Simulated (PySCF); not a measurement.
C₃H₇NOSi (SMILES C=NC[SiH2]C=O)

```xyz
13

C     2.0878   -0.1502    0.9764
N     1.0814    0.4777    0.5739
C     0.6339    0.3561   -0.7704
Si   -1.0591   -0.5452   -0.7001
C    -2.1530    0.4671    0.5115
O    -3.3406    0.6213    0.3834
H     2.7082   -0.7924    0.3403
H     2.3763   -0.0547    2.0126
H     1.3455   -0.1770   -1.4186
H     0.4923    1.3641   -1.1669
H    -0.8750   -1.8775   -0.1167
H    -1.6650   -0.6078   -2.0287
H    -1.6373    0.9190    1.3855
```

Geometry: GFN2-xTB.

The calculation used PBE0/pcSseg-1, SCF density, gas phase, non-relativistic (PySCF).

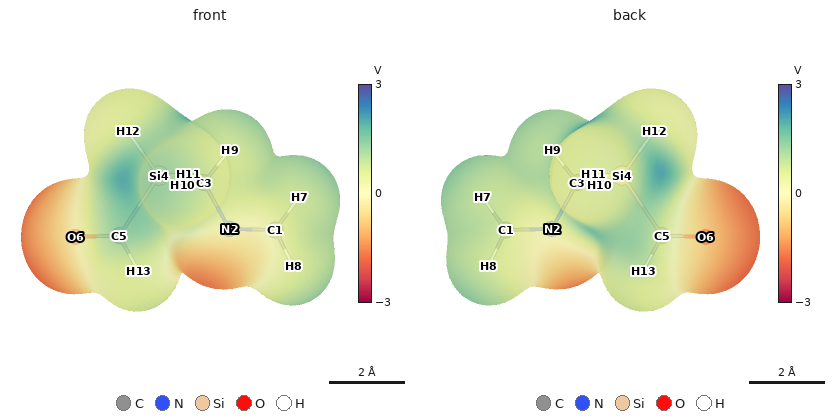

Figure 1. The molecular electrostatic potential painted on the density surface at 0.004 e/bohr³, seen from the front and from behind; red is negative and blue positive.

> Where is the surface potential most negative and most positive?

The most negative region (about −1.8 V) lies over O6, the most positive (about +2.0 V) over Si4. O6 is a likely acceptor of a hydrogen bond.

> What dipole moment does the calculation give?

Its dipole moment is 3.75 D.

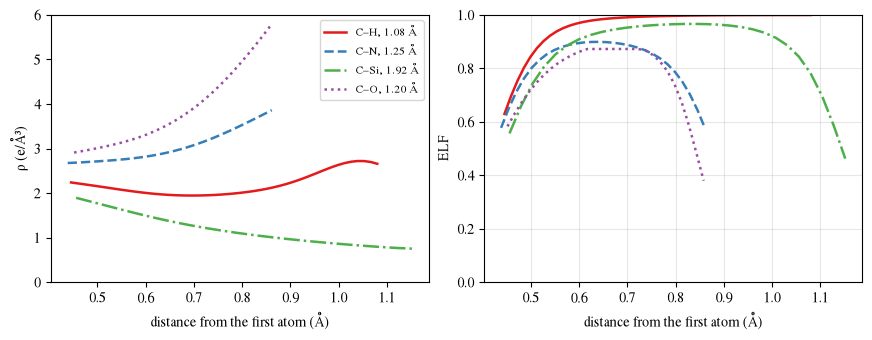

Figure 2. Electron density and ELF along straight lines between neighbouring atoms. The curves leave out the atomic cores.

> What can be read from the curves?

C–H (1.08 Å): ρ is about 2.1 e/Å³ halfway; the ELF climbs to about 1 towards the hydrogen, as it does in any bond to H; an ordinary covalent bond to hydrogen.
C–N (1.25 Å): the density is about 2.9 e/Å³ at the midpoint; the ELF peaks at about 0.90 between the atoms: a short, multiple covalent bond.
C–Si (1.92 Å): the density is about 0.9 e/Å³ at the midpoint; the ELF peaks at about 0.95 between the atoms; a covalent bond.
C–O (1.20 Å): ρ is about 3.3 e/Å³ halfway; the ELF peaks at about 0.85 between the atoms (a multiple bond).

The PBE0/pcSseg-1 NMR shielding run behind this (13 atoms in its input) needed 36 s of wall time on one thread of Arm Neoverse N1, with a peak memory of 0.7 GiB. The host was shared with other jobs, which can slow a run.
